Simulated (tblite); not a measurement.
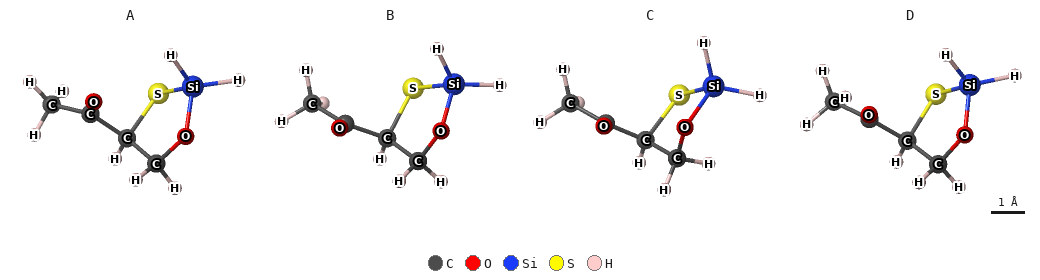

4 geometries from one relaxation of C4H8O2SSi, in shuffled order. The picture is a ball-and-stick view, seen at a tilt.

Theory: tblite, GFN2-xTB geometry optimisation, gas phase. 

Order the frames from highest to lowest energy.

C, B, D, A. They are steps 0, 18, 75, 140, at +0.895 eV, +0.072 eV, +0.024 eV relative to the last. Over 140 geometry steps the energy falls by 0.895 eV. The largest move after the best rigid fit is that of an H atom, 0.86 Å. By element the largest moves are H 0.86 Å, O 0.80 Å, C 0.33 Å, S 0.05 Å, Si 0.03 Å. Near-neighbour distances that change, for instance: O–Si 1.735 → 1.619 Å, C–C 1.468 → 1.502 Å, C–H 1.120 → 1.086 Å, C–C 1.484 → 1.515 Å. Among the angles between lasting bonds that change: C–O–Si 104.7° → 120.1°, C–C–S 111.6° → 101.8°, C–C–S 99.4° → 109.0°. Among other motions, torsion angles change about C–O by about 60°, C–C by about 50°, O–Si by about 45°. The run took 1.1 s on 1 thread of Arm Neoverse V1 (shared host).
